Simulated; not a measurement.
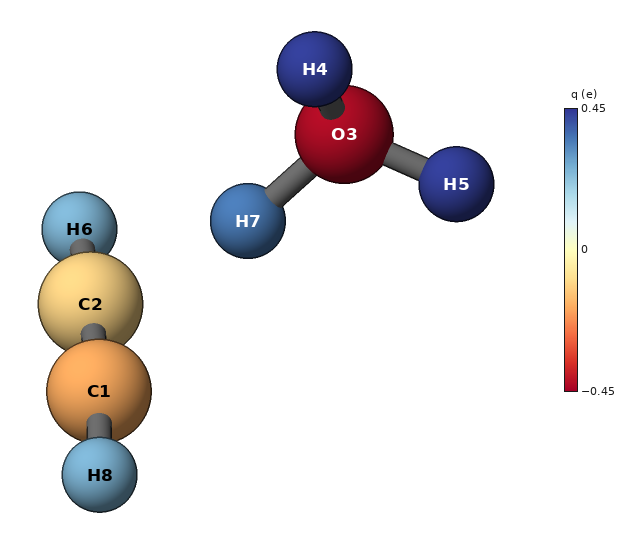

Atoms are coloured by their Mulliken charges. The species has charge +1 and is a spin singlet. The computed structure is the end point of a PBE0-D4/def2-TZVP optimisation. No frequency run is at hand to confirm it as a minimum. Properties computed with RKS PBE0-D4/def2-TZVP.

Which atom carries the highest charge (most positive or least negative)?

H4, H5 (0.43 e).

And the lowest?

O3 (−0.42 e).

Give the Mulliken charges atom by atom.

```json
{"atom": "C1", "value (e)": "−0.18"}
{"atom": "C2", "value (e)": "−0.11"}
{"atom": "O3", "value (e)": "−0.42"}
{"atom": "H4", "value (e)": "0.43"}
{"atom": "H5", "value (e)": "0.43"}
{"atom": "H6", "value (e)": "0.25"}
{"atom": "H7", "value (e)": "0.35"}
{"atom": "H8", "value (e)": "0.25"}
```

Mulliken values depend strongly on the basis set and can even reverse the polarity of a bond.

Timing: the PBE0-D4/def2-TZVP run behind this (8 atoms in its input) took 12 s of wall time on 2 threads of Arm Neoverse V1. The host was shared, so the time is rough. The program was a development build.
